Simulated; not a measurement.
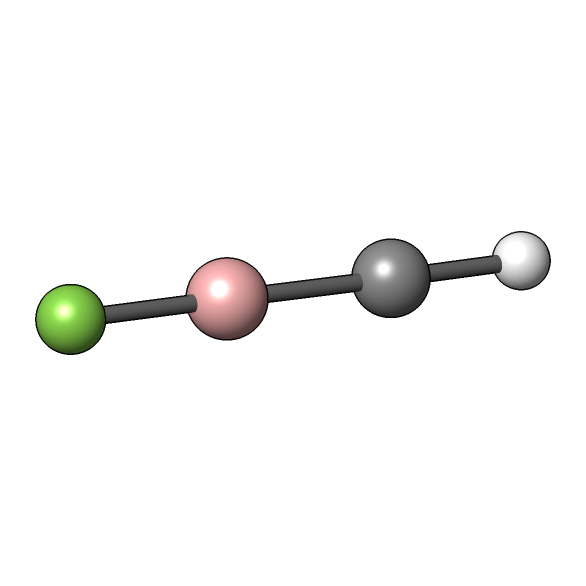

The picture shows a molecular structure as a ball-and-stick model. Colours: carbon grey, boron pink, fluorine green, hydrogen white.

The species is neutral and a spin doublet. Computed geometry: PBE-D4/def2-SVP optimisation. No frequency run is at hand to confirm it as a minimum.

What does the picture show?

Formula CHBF. This geometry has C∞v symmetry. It is an open-shell species. All atoms lie on one line. Coordination: 1 C linear; 1 B linear.

Cost: the calculation behind this (4 atoms in its input) needed 42 s of wall time on 2 threads of Intel Xeon Platinum 8488C. The host was shared, and the program was a development build.
